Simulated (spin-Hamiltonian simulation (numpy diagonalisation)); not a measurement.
# V²⁺: resonance fields against angle

Each point is a computed resonance of V²⁺ at 9.5 GHz for one direction of the field in the zy plane; larger points absorb more strongly. Spin S = 3/2; g = 1.9759; D = 274 MHz; E = 52.0 MHz. Nuclei are left out.

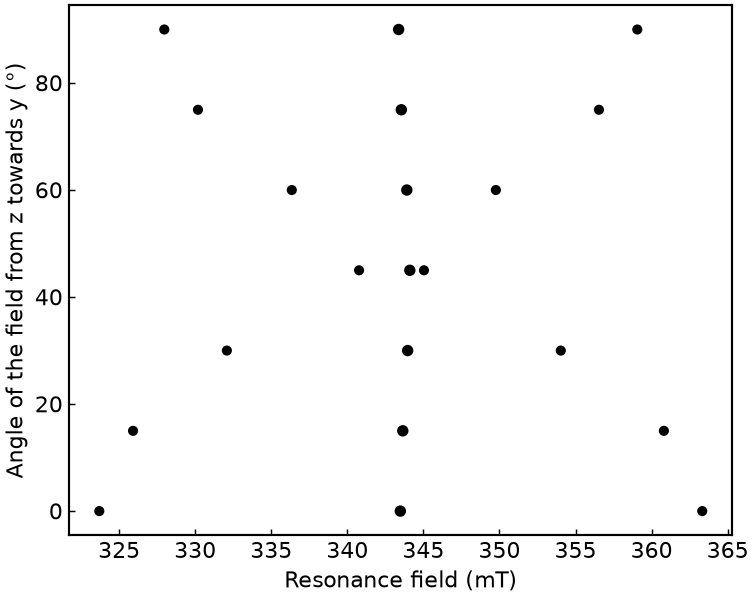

A spin of 3/2 has three allowed transitions in a strong field. With the field along z the lines run from 323.7 to 363.3 mT.
